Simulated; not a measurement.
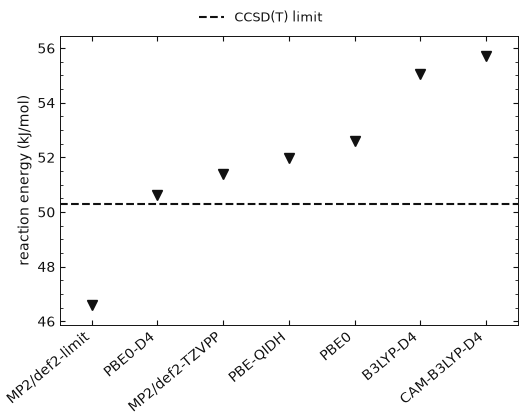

Electronic reaction energy of BNH₂F₂ (NB(F)F) + NH₃ (N) → BN₂H₄F (NB(N)F) + HF (F) (SMILES in brackets) at several levels (functionals in def2-TZVPP unless a basis is named), isolated molecules at PBE0-D4 triple-zeta geometries, minima by their frequencies, no zero-point or thermal terms. The line is frozen-core CCSD(T) at the basis limit (MP2 extrapolated from triple and quadruple zeta, plus CCSD(T) less MP2 in a smaller set). PBE-QIDH holds a correlation term that converges slowly with the basis, so part of the distance to the limit is basis error. No dispersion term is added to PBE-QIDH and PBE0. The distance of MP2/def2-TZVPP to the limit includes basis error. The limit lies 4.8 kJ/mol from CCSD(T)/def2-TZVPP, so the line itself is uncertain by a part of that.

What do zero-point energy and temperature add?

Answer. Zero-point change −4.1 kJ/mol; at 298.15 K and 1 bar the CCSD(T) limit plus thermal terms gives an enthalpy of reaction of 47.6 and a free energy of 48.7 kJ/mol (harmonic PBE0-D4 modes, ideal gas).

Give the values.

Answer.
| level | kJ/mol | less CCSD(T) limit |
| --- | --- | --- |
| MP2/def2-limit | 46.6 | −3.7 |
| PBE0-D4 | 50.6 | 0.3 |
| MP2/def2-TZVPP | 51.4 | 1.1 |
| PBE-QIDH | 52.0 | 1.7 |
| PBE0 | 52.6 | 2.3 |
| B3LYP-D4 | 55.1 | 4.8 |
| CAM-B3LYP-D4 | 55.7 | 5.4 |
| CCSD(T) limit | 50.3 | 0.0 |
